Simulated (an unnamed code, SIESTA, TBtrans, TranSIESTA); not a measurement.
# two Na(100) faces with their outer planes 4.4 Å apart: electron transport, part 3 of 6

Aim: how much does the transmission of two Na(100) faces with their outer planes 4.4 Å apart hang on the level of theory, and what does each level cost? The current runs along the third cell vector; the first and last atoms are layers of the leads.

SIESTA 5.4.2, TranSIESTA 5.4.2, TBtrans 5.4.2 and the unnamed code; PBE, numerical atomic orbitals (DZP), PseudoDojo norm-conserving files converted to PSML; other levels are named step by step (the session's first sound run).

So far, transmission at the Fermi level: step 4 (transmission at zero bias, case PBE, DZP) 0.504. Also open channels of the lead: step 4 1.23.

## Step 5: The same cell by plane waves

This step: PBE, plane waves with PAW; transmission by layers (unnamed code).

Plane waves have no basis tied to the atoms, so this run checks the orbital bases from outside. It uses PAW potentials and a periodic cell whose end atoms stand for the leads. Level: PBE, plane waves with PAW; transmission by layers.

Input file input.yaml:

```yaml
crystal:
  lattice:
    - [4.2, 0.0, 0.0]
    - [0.0, 4.2, 0.0]
    - [0.0, 0.0, 27.5]
  atoms:
    - { symbol: Na, position: [0.0, 0.0, 0.0381818182] }
    - { symbol: Na, position: [0.5, 0.5, 0.1145454545] }
    - { symbol: Na, position: [0.0, 0.0, 0.1909090909] }
    - { symbol: Na, position: [0.5, 0.5, 0.2672727273] }
    - { symbol: Na, position: [0.0, 0.0, 0.3436363636] }
    - { symbol: Na, position: [0.5, 0.5, 0.42] }
    - { symbol: Na, position: [0.0, 0.0, 0.58] }
    - { symbol: Na, position: [0.5, 0.5, 0.6563636364] }
    - { symbol: Na, position: [0.0, 0.0, 0.7327272727] }
    - { symbol: Na, position: [0.5, 0.5, 0.8090909091] }
    - { symbol: Na, position: [0.0, 0.0, 0.8854545455] }
    - { symbol: Na, position: [0.5, 0.5, 0.9618181818] }
kpoints:
  mp_grid: { grid: [6, 6, 1] }
hamiltonian:
  xc: pbe
scf:
  occupations: { method: fermi_dirac, width: 0.05 }
output:
  transmission: { leads: [[0, 2]], e_range: [-1.0, 1.0], de: 0.04, kmesh: [12, 12] }
  write_potential: true
  write_density: true
  volumetric_format: npy
```

On the command line:

```
$ dft run input.yaml --threads 4 --pin off --max-ram 7168MiB --backend cpu --events-out ev --progress --plain --runs-dir out
```

Numbers of over 12 decimals in the logs are rounded to 6 here.

Output:

```text
Engine: dft, aarch64-unknown-linux-gnu
Pseudopotentials: kind: paw
Pseudopotential: Na, paw, valence charge 9, recommended cutoff 420 eV (normal), Na.paw
Functional definition: PBE
  parameter kappa = 0.804
  parameter beta = 0.066725
  exchange = pbe_x(kappa = kappa, mu = beta*pi^2/3)
  correlation = pbe_c(beta = beta)
Crystal: 12 atoms, lattice volume = 485.100 Å³
Basis set: ecut = 420 eV, 9383 PW (Γ)
Bands: 66, of which v1, the nominal top of the filled ones, is band 54 counted from 1 (53 counted from 0)
Symmetry: 16 space group operations
Space group: P4/nmm (ITA 129), of the structure as read, at distance tolerance 7.9e-5 Å
k-points: 10 of 36
Non-local potential: Na, projectors of the file, l = 0: 3, l = 1: 2, l = 2: 1
PAW form: soft (Blöchl's): semilocal exchange-correlation on the pseudo side does not see the compensation charge
PAW one-centre angular grid: Na, 110 points (default); XC on 64 Gauss nodes
Initial density: superposition of atomic densities (neutral atoms: chi_scale 0, normalization atom), corrected by the library's trained network
Initial wavefunctions: pseudopotential atomic-orbital guess
Functional: x = pbe(κ = 0.804, μ = 0.219515), c = pbe(β = 0.066725)
SCF iter   1: F=—  HF=-17836.719294 eV  |F-HF|=—  |Δ(HF+E_count)|=         —  Δρ=1.30e-3  dr2=9.38e-1  ethr=1.77e-3  ⟨swp⟩=9.2  Hψ=2682  notcnv=0  defer=6
preconditioner: auto → LDOS  [metal: Δε(μ)=0.045 eV  Ē_g=3.057 eV  σ=0.050 eV  W_gap=0.22  n_scr=74 (ndim 8)  ℏωp=5.8 eV  f_vac=0.062  D(μ)=6.99/eV (n_scr^D=34)  β→1.0]
SCF iter   2: F=—  HF=-17836.690768 eV  |F-HF|=—  |Δ(HF+E_count)|=   2.85e-2  Δρ=7.54e-4  dr2=8.97e-3  ethr=8.69e-4  ⟨swp⟩=1.3  Hψ=763  notcnv=0  defer=8
SCF iter   3: F=—  HF=-17836.689794 eV  |F-HF|=—  |Δ(HF+E_count)|=   9.74e-4  Δρ=6.02e-4  dr2=5.28e-3  ethr=8.30e-6  ⟨swp⟩=2.0  Hψ=1173  notcnv=0  defer=9
SCF iter   4: F=—  HF=-17836.689140 eV  |F-HF|=—  |Δ(HF+E_count)|=   6.53e-4  Δρ=1.24e-4  dr2=3.15e-4  ethr=4.89e-6  ⟨swp⟩=2.0  Hψ=999  notcnv=0  defer=9
SCF iter   5: F=—  HF=-17836.689102 eV  |F-HF|=—  |Δ(HF+E_count)|=   3.82e-5  Δρ=1.88e-5  dr2=2.20e-5  ethr=2.92e-7  ⟨swp⟩=2.8  Hψ=1075  notcnv=0  defer=9
SCF iter   6: F=—  HF=-17836.689133 eV  |F-HF|=—  |Δ(HF+E_count)|=   3.06e-5  Δρ=5.12e-6  dr2=6.96e-7  ethr=2.04e-8  ⟨swp⟩=1.8  Hψ=659  notcnv=0  defer=9
SCF iter   7: F=—  HF=-17836.689133 eV  |F-HF|=—  |Δ(HF+E_count)|=   1.79e-8  Δρ=2.10e-6  dr2=1.05e-7  ethr=9.26e-11  ⟨swp⟩=9.4  Hψ=2167  notcnv=0
SCF iter   8: F=-17836.689133 eV  HF=-17836.689133 eV  |F-HF|=3.96e-9  |Δ(HF+E_count)|=   4.98e-9  Δρ=9.02e-7  dr2=4.44e-9  ethr=9.26e-11  ⟨swp⟩=2.1  Hψ=1273  notcnv=0
SCF 1 converged in 8 iterations: F = -17836.689133 eV  dr2 = 4.44e-9
  greatest PAW one-centre occupation: 0.999 electrons in one spin orbital (limit 2), on the Na atom at site 6 (counted from 0), in its partial waves of l = 0
transmission: 108 of 1064 steps passed
transmission: 214 of 1064 steps passed
[...]
transmission: 1064 of 1064 steps passed
SCF converged after 8 iterations
Free energy (F): -17836.689133 eV
Harris-Foulkes:  -17836.689133 eV  (|F-HF|=3.96e-9)
Internal energy: -17836.627858 eV  (E = F + TS)
E sigma→0 (E₀):  -17836.658495 eV
Entropy (-TS):   -0.061275 eV (-5.106 meV/atom)
Fermi energy:    1.376880 eV
--- Per-component energies (eV) ---
  E_band       = -2935.308437
  E_kinetic    = 1441.019307
  E_local      = -19397.109852  (includes V_loc(G=0)·N_el)
  E_nonlocal   = 1381.067335
  E_hartree    = 7354.546299
  E_xc         = -459.382109
  E_vxc        = -590.220220  (∫ρ·V_xc dr)
  E_paw        = -3157.989932  (= ΣΔE_a)
  E_vpaw       = -479.153262  (= ΣTr[D̂ρ^β])
  E_aug_tail   = -0.000396  (compensation charges beyond the density's cutoff)
  E_ewald      = -4998.778510
  E_smearing   = -0.061275  (= −TS)
  E_closure    = 0.000000  (closes the sum)
  Σ components = -17836.689133   (vs F -17836.689133, Δ=0.00e0)
--- Band table (eV; the first three rows and the last of 10) ---
  k-point 0: bands = [... 50 lower, -1.4464, -1.0092, -0.7092, 0.0508, 0.3165, 1.4915, 1.6024, 3.2436, ... 8 higher]
  k-point 1: bands = [... 50 lower, -1.2041, -0.7686, -0.4699, 0.2872, 0.5514, 1.7213, 1.8295, 3.4324, ... 8 higher]
  k-point 2: bands = [... 50 lower, -0.4835, -0.0534, 0.2422, 0.9891, 1.2496, 1.9497, 2.0949, 2.2862, ... 8 higher]
  k-point 9: bands = [... 50 lower, 2.3419, 2.3419, 2.5445, 2.5445, 2.6687, 2.6687, 2.8216, 2.8216, ... 8 higher]
--- Transmission ---
  basis      : 149 plane waves across, 38 finite elements along
  points     : 28, standing for a mesh of 12 x 12
  energies   : 51 from -1.000000 to 1.000000 eV about the Fermi level, 0.040000 eV apart; the leads are filled to 0.000000 eV, and channels, transmission and decay are at 0.000000 eV
  crystal 0  : Na2, at the sites [0, 2], period 4.2000 Å, over 25.20 Å; its Hamiltonian steps by up to 44.3 meV: too much for a lead, lay more layers or, if its atoms are ordered, name the step of that order
    offset         : up to 0.0000 Å between an atom of the period and one for which it stands
    channels       : 1.229167e0 a spin
    conductance    : none, the energies end too early or step too widely for 300 K: set another output.transmission.e_range or a lower de, or, where they end at an eighth of basis.ecutwfc, a higher one
    slowest decay  : 0.3078 /Å at (0.5000, 0.4167)
  junction   : crystal 0 to crystal 0, 0.70 to 24.00 Å
    transmission   : 5.049284e-1 a spin
    conductance    : none, the energies end too early or step too widely for 300 K: set another output.transmission.e_range or a lower de, or, where they end at an eighth of basis.ecutwfc, a higher one
```

Wall time 2.1 min (4 threads of Arm Neoverse V2, shared host); peak memory 0.94 GiB.

This step gave:

```yaml
free_energy: -17836.6891 eV
transmission_at_the_fermi_level: 0.5049
```

One spin. Transmission against energy, zero at the Fermi level:

```tsv
energy (eV)	transmission
-1.000	0.211
-0.880	0.245
-0.760	0.263
-0.640	0.311
-0.520	0.343
-0.400	0.377
-0.280	0.409
-0.160	0.440
-0.040	0.474
0.000	0.505
0.040	0.525
0.160	0.561
0.280	0.610
0.400	0.610
0.520	0.693
0.640	0.737
0.760	0.773
0.800	0.792
0.880	0.784
1.000	0.724
```

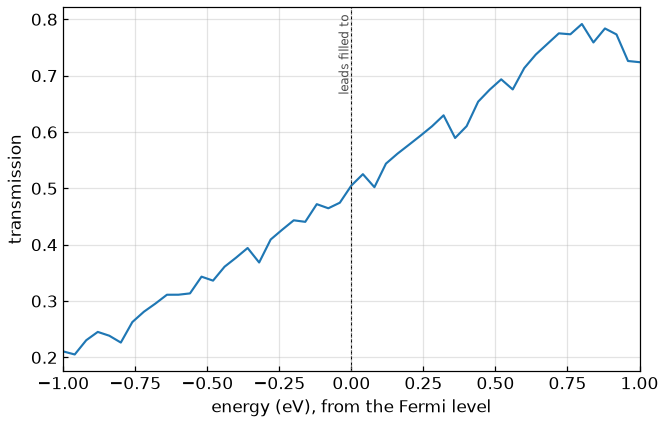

Transmission against energy.

One spin. Open channels of the lead against energy, zero at the Fermi level:

```tsv
energy (eV)	open channels of the lead
-1.000	0.840
-0.800	0.840
-0.600	0.951
-0.400	1.01
-0.200	1.12
0.000	1.23
0.200	1.28
0.400	1.28
0.600	1.48
0.800	1.52
1.000	1.30
```

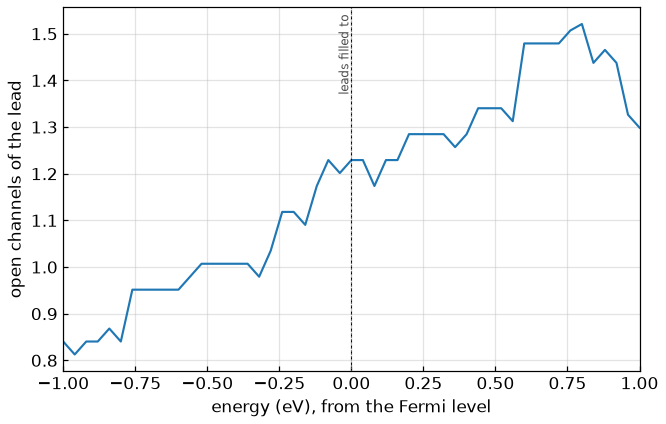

Open channels of the lead against energy.

The transmission at the Fermi level is 0.505.

At the Fermi level the transmission is 0.505.

## Step 6: Self-consistent junction, 0 V, case basis SZP

This step: PBE, numerical atomic orbitals (SZP), PseudoDojo norm-conserving files converted to PSML; open system by non-equilibrium Green functions (TranSIESTA 5.4.2).

Changed here: basis SZP. A smaller basis is cheaper as a rule and a larger one more complete; the conductance shows what that is worth. The electrode was run again at this level first.

Input file DEV.fdf:

```
SystemLabel DEV
NumberOfAtoms 12
NumberOfSpecies 1
%block ChemicalSpeciesLabel
  1 11 Na
%endblock ChemicalSpeciesLabel
LatticeConstant 1.0 Ang
%block LatticeVectors
  4.200000 0.000000 0.000000
  0.000000 4.200000 0.000000
  0.000000 0.000000 27.500000
%endblock LatticeVectors
AtomicCoordinatesFormat Ang
%block AtomicCoordinatesAndAtomicSpecies
  0.000000 0.000000 1.050000 1
  2.100000 2.100000 3.150000 1
  0.000000 0.000000 5.250000 1
  2.100000 2.100000 7.350000 1
  0.000000 0.000000 9.450000 1
  2.100000 2.100000 11.550000 1
  0.000000 0.000000 15.950000 1
  2.100000 2.100000 18.050000 1
  0.000000 0.000000 20.150000 1
  2.100000 2.100000 22.250000 1
  0.000000 0.000000 24.350000 1
  2.100000 2.100000 26.450000 1
%endblock AtomicCoordinatesAndAtomicSpecies
XC.Functional GGA
XC.Authors PBE
PAO.BasisSize SZP
PAO.EnergyShift 0.01 Ry
PAO.SplitNorm 0.15
Mesh.Cutoff 300 Ry
ElectronicTemperature 300 K
Spin non-polarized
MaxSCFIterations 200
SCF.MustConverge true
SCF.DM.Tolerance 0.002
SCF.H.Tolerance 0.03 eV
TS.SCF.DM.Tolerance 0.0001
TS.SCF.H.Tolerance 2.205e-04 Ry
SCF.Mixer.Method Pulay
SCF.Mixer.Weight 0.05
SCF.Mixer.History 10
WriteMullikenPop 1
%block kgrid.MonkhorstPack
  6 0 0 0.0
  0 6 0 0.0
  0 0 2 0.0
%endblock kgrid.MonkhorstPack
%block TS.Elecs
  Left
  Right
%endblock TS.Elecs
%block TS.Elec.Left
  HS ELEC.TSHS
  DM-init bulk
  chemical-potential Left
  semi-inf-direction -A3
  electrode-position 1
  bulk true
  Eta 0.0001 eV
  Out-of-core true
  tbt.Out-of-core false
%endblock TS.Elec.Left
%block TS.Elec.Right
  HS ELEC.TSHS
  DM-init bulk
  chemical-potential Right
  semi-inf-direction +A3
  electrode-position end -1
  bulk true
  Eta 0.0001 eV
  Out-of-core true
  tbt.Out-of-core false
%endblock TS.Elec.Right
%block TS.ChemPots
  Left
  Right
%endblock TS.ChemPots
%block TS.ChemPot.Left
  mu V/2
  contour.eq
    begin
      C-Left
      T-Left
    end
%endblock TS.ChemPot.Left
%block TS.Contour.C-Left
  part circle
  from -80.0 eV + V/2 to -10 kT + V/2
  points 40
  method g-legendre
%endblock TS.Contour.C-Left
%block TS.Contour.T-Left
  part tail
  from prev to inf
  points 10
  method g-fermi
%endblock TS.Contour.T-Left
%block TS.ChemPot.Right
  mu -V/2
  contour.eq
    begin
      C-Right
      T-Right
    end
%endblock TS.ChemPot.Right
%block TS.Contour.C-Right
  part circle
  from -80.0 eV - V/2 to -10 kT - V/2
  points 40
  method g-legendre
%endblock TS.Contour.C-Right
%block TS.Contour.T-Right
  part tail
  from prev to inf
  points 10
  method g-fermi
%endblock TS.Contour.T-Right
TS.Elecs.Neglect.Principal true
TS.Contours.Eq.Pole 2.5 eV
%block TS.Contours.nEq
  neq
%endblock TS.Contours.nEq
%block TS.Contour.nEq.neq
  part line
  from -|V|/2 - 5 kT to |V|/2 + 5 kT
  delta 0.02 eV
  method mid-rule
%endblock TS.Contour.nEq.neq
Diag.ParallelOverK true
SaveElectrostaticPotential true
DM.UseSaveDM true
SolutionMethod transiesta
TS.Voltage 0 eV
TS.SCF.dQ.Converge false
TS.Contours.nEq.Eta 0.005 eV
```

On the command line:

```
$ OMP_NUM_THREADS=1 mpirun -n 4 siesta DEV.fdf > szp.scf0.out
```

Output:

```text
[...]
initatomlists: Number of atoms, orbitals, and projectors:     12    96    96
siesta: k-grid: Number of k-points = 46
ts: Voltage                                         =    0.0000 Volts
Attempting to read DM, EDM from TSDE file... Failed...
Attempting to read DM from file... Failed...
InitMesh: MESH = 48 x 48 x 288 = 663552
[...]
iscf     Eharris(eV)        E_KS(eV)     FreeEng(eV)     dDmax    Ef(eV) dHmax(eV)
[...]
ts-scf:    9   -17754.359041   -17754.076599   -17754.076599  0.002403 -3.280040  0.005835
[...]
mix: Pulay -- inversion failed, > SVD [rank/size] 7 / 9
ts-q:    35.741    35.823     0.217    35.823     0.217 -0.255E-02
ts-scf:   12   -17754.063326   -17754.073301   -17754.073301  0.000077 -3.280040  0.000292
[...]
SCF Convergence by DM+H criterion
max |DM_out - DM_in|         :     0.0000768540
max |H_out - H_in|      (eV) :     0.0002924625
     Q(TS) - Q(dev)          :    -0.0025482650
SCF cycle converged after 12 iterations
Total charge                  [Q]  :    107.99745
Excess charge                [dQ]  : -2.54826E-03
siesta:         Total =  -14918.774085
siesta:         Fermi =      -3.280040
Job completed
```

The potential energy less E_F, planar mean oscillates, so the rows of the table below give means over windows of 2.1 Å about each position, cut where the curve ends. Its maxima inside the range that stand out by 2 % of the span (Å: eV): 2.1: 0.707, 4.2: 0.700, 6.3: 0.689, 8.4: 0.719, 10.5: 0.649, 13.8: 2.73, 17.0: 0.649, 19.1: 0.719, 21.2: 0.689, 23.3: 0.700, 25.4: 0.707. Its minima: 1.1: -3.08, 3.2: -3.08, 5.3: -3.09, 7.4: -3.09, 9.5: -3.03, 11.6: -3.23, 15.9: -3.23, 18.0: -3.03, 20.1: -3.09, 22.2: -3.09, 24.3: -3.08, 26.4: -3.08.

Electrostatic, planar mean. The potential energy less E_F, planar mean by z; means over each step:

```tsv
z (Å)	potential energy less E_F, planar mean (eV)
1.05	-0.748
3.15	-0.752
5.25	-0.760
7.35	-0.754
9.45	-0.726
11.55	-0.717
13.65	2.42
15.75	-0.601
17.85	-0.735
19.95	-0.751
22.05	-0.761
24.15	-0.752
26.25	-0.748
```

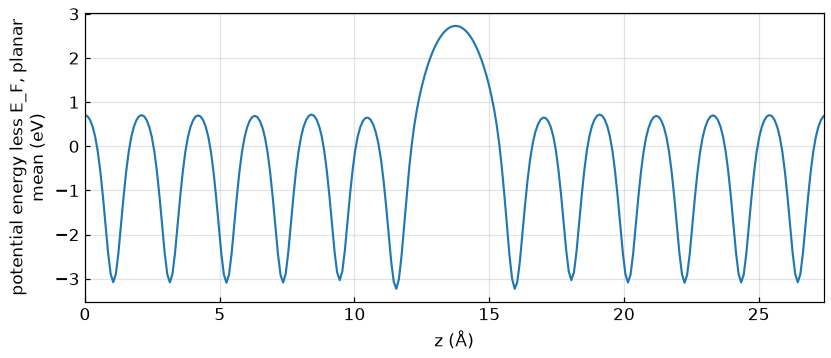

Potential energy less E_F, planar mean, plotted against z.

The open region is not held to a fixed charge; it ends 0.0026 electron under neutrality, which is small.

## Step 7: Transmission at zero bias, case basis SZP

This step: PBE, numerical atomic orbitals (SZP), PseudoDojo norm-conserving files converted to PSML; open system by non-equilibrium Green functions (TBtrans 5.4.2).

Input file TBT.fdf:

```
TS.Voltage 0 eV
%block TBT.k
  12 0 0 0.0
  0 12 0 0.0
  0 0 1 0.0
%endblock TBT.k
%block TBT.Contour.line
  from -1.02 eV to 1.02 eV
  delta 0.04 eV
  method mid-rule
%endblock TBT.Contour.line
TBT.T.Bulk true
TBT.DOS.Gf true
TBT.T.Eig 0
TBT.Elecs.Eta 0.0001 eV
%include DEV.fdf
```

On the command line:

```
$ OMP_NUM_THREADS=1 mpirun -n 4 tbtrans TBT.fdf > szp.tbt0.out
```

Output:

```text
[set-up: chosen lines alone; mixer, timer, moment and ruler lines and repeats of a warning are left out throughout]
                           *  WELCOME TO TBtrans  *
reinit: Reading from file TBT.fdf
reinit: System Label: DEV
tbt: Number of transport k-points = 74
tbt: Electronic temperature (reference)             =  300.0000 K
tbt: No applied bias
tbt:           >> Electrodes <<
tbt: >> Left
tbt:   Chemical shift                               =    0.000000 eV
tbt:   Electronic temperature                       =  300.000000 K
[...]
tbt:   Chemical shift                               =    0.000000 eV
tbt:   Electronic temperature                       =  300.000000 K
tbt:   Electrode self-energy imaginary Eta          =  0.1000E-03 eV
ts:              >> TBtrans contour <<
 Left principal cell is perfect!
 Right principal cell is perfect!
Region (4): [A]-device
  [ 5 -- 8 ]
  [ 1 -- 4 ]
  [ 5 -- 7 ]
  [ 9 -- 12 ]
  [ 6 -- 8 ]
Region (2): [TRI] device region
tbt: Estimated file size of DEV.TBT.nc: 1.430 MB
[...]
Currents (ensure entire Fermi function window):
Left -> Right, V [V] / I [A]:  0.00000     V /  0.00000     A
Left -> Right, V [V] / P [W]:  0.00000     V /  0.00000     W
```

One spin. Transmission against energy, zero at the Fermi level:

```tsv
energy (eV)	transmission
-1.000	0.218
-0.800	0.268
-0.600	0.323
-0.400	0.380
-0.200	0.441
0.000	0.506
0.200	0.573
0.400	0.642
0.600	0.715
0.800	0.755
0.840	0.767
1.000	0.704
```

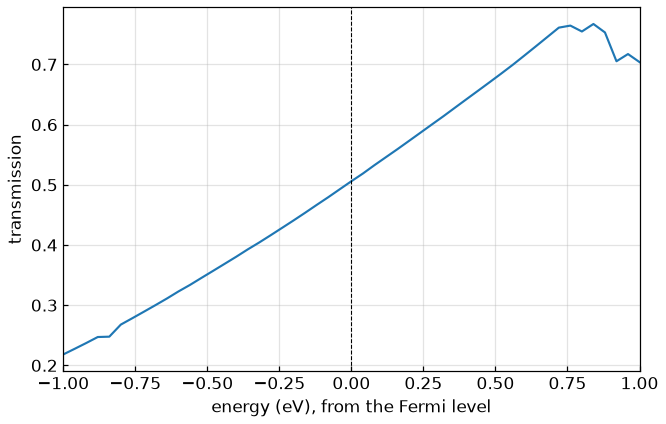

Transmission against energy.

The conductance is 0.506 G0, within 0.5 % of that of the case PBE, DZP. Per area that is a resistance of 0.00450 Ω µm², or 2.65 fΩ m² once the contact resistance of the lead's 1.229 channels (thermal mean) is taken off.

## Step 8: The junction at zero bias, case basis SZ

This step: PBE, numerical atomic orbitals (SZ), PseudoDojo norm-conserving files converted to PSML; open system by non-equilibrium Green functions (TranSIESTA 5.4.2).

Changed here: basis SZ. A smaller basis is cheaper as a rule and a larger one more complete; the conductance shows what that is worth. The electrode was run again at this level first.

DEV.fdf: that of step 6 with these lines changed.

```diff
@@ -29,3 +29,3 @@
 XC.Authors PBE
-PAO.BasisSize SZP
+PAO.BasisSize SZ
 PAO.EnergyShift 0.01 Ry
```

On the command line:

```
$ OMP_NUM_THREADS=1 mpirun -n 4 siesta DEV.fdf > sz.scf0.out
```

Output:

```text
[...]
initatomlists: Number of atoms, orbitals, and projectors:     12    60    96
siesta: k-grid: Number of k-points = 46
ts: Voltage                                         =    0.0000 Volts
Attempting to read DM, EDM from TSDE file... Failed...
Attempting to read DM from file... Failed...
InitMesh: MESH = 48 x 48 x 288 = 663552
[...]
iscf     Eharris(eV)        E_KS(eV)     FreeEng(eV)     dDmax    Ef(eV) dHmax(eV)
[...]
ts-scf:    6   -17797.477289   -17797.478834   -17797.478834  0.000155 -2.523780  0.052717
[...]
mix: Pulay -- inversion failed, > SVD [rank/size] 5 / 7
ts-q:    35.883    35.839     0.134    35.839     0.134 -0.106E-01
ts-scf:    9   -17797.490638   -17797.490527   -17797.490527  0.000014 -2.523780  0.000103
[...]
SCF Convergence by DM+H criterion
max |DM_out - DM_in|         :     0.0000139419
max |H_out - H_in|      (eV) :     0.0001027674
     Q(TS) - Q(dev)          :    -0.0105958903
SCF cycle converged after 9 iterations
Total charge                  [Q]  :    107.98940
Excess charge                [dQ]  : -1.05959E-02
siesta:         Total =  -14910.362143
siesta:         Fermi =      -2.523780
Job completed
```

The potential energy less E_F, planar mean oscillates, so the rows of the table below give means over windows of 2.1 Å about each position, cut where the curve ends. Its maxima inside the range that stand out by 2 % of the span (Å: eV): 2.1: -0.0561, 4.2: -0.0823, 6.3: -0.122, 8.4: -0.136, 10.5: -0.151, 13.8: 2.02, 17.0: -0.151, 19.1: -0.136, 21.2: -0.122, 23.3: -0.0823, 25.4: -0.0561. Its minima: 1.1: -3.75, 3.2: -3.76, 5.3: -3.80, 7.4: -3.83, 9.5: -3.84, 11.6: -3.76, 15.9: -3.76, 18.0: -3.84, 20.1: -3.83, 22.2: -3.80, 24.3: -3.76, 26.4: -3.75.

Electrostatic, planar mean. Potential energy less E_F, planar mean against z; means over each step:

```tsv
z (Å)	potential energy less E_F, planar mean (eV)
1.05	-1.47
3.15	-1.49
5.25	-1.52
7.35	-1.55
9.45	-1.56
11.55	-1.33
13.65	1.75
15.75	-1.20
17.85	-1.56
19.95	-1.55
22.05	-1.52
24.15	-1.49
26.25	-1.47
```

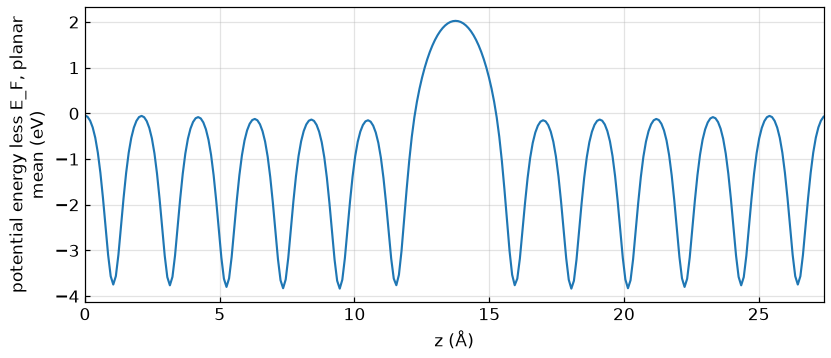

Potential energy less E_F, planar mean, plotted against z.

The open region is not held to a fixed charge; it ends 0.011 electron under neutrality, which is small.

[end of part 3 of 6]

[Logs are printed without paths, hosts, clocks, repeated set-up lines and the standing remarks that a program may print on its own settings, such as how far it seeks lower states.]

[Hosts, paths, dates, database ids (printed as entryN), source tags and the programs' standing remarks are cut or masked in the printed files.]

[The hand estimate by Mott's formula is printed only where it lies within 25 % of the full integral.]
